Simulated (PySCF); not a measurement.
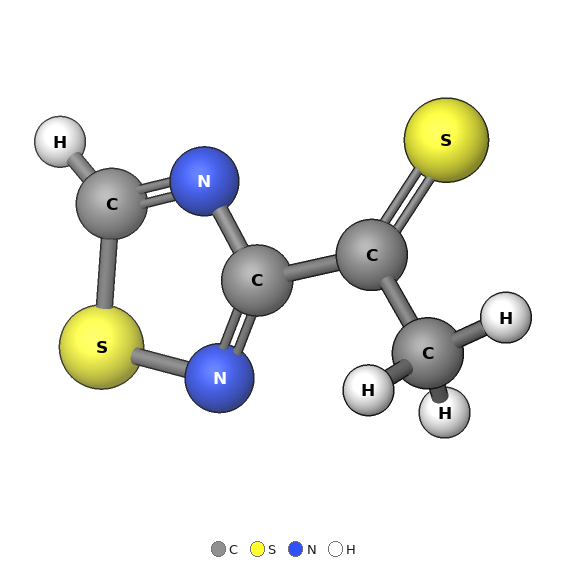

Rendered structure (ball-and-stick style). Double and triple bonds are drawn as two and three sticks.

Geometry: a frame of a GFN2-xTB molecular-dynamics simulation, not a minimum.

Question: What is the molecular formula?

Answer: C₄H₄N₂S₂, 12 atoms: 4 carbon, 4 hydrogen, 2 nitrogen and 2 sulfur.

Question: Describe its rings.

Answer: Independent rings (smallest set): 1 of 5 members, 1 of them aromatic.

Question: Write the SMILES.

Answer: CC(=S)c1ncsn1

Question: How many bonds of each kind are drawn?

Answer: 4 C–H, 3 C–N, 2 C–C, 2 C–S, 1 N–S.

Run time: the PBE0/pcSseg-1 NMR shielding run behind this (12 atoms in its input) needed 72 s (wall time) on one thread (processor not recorded).
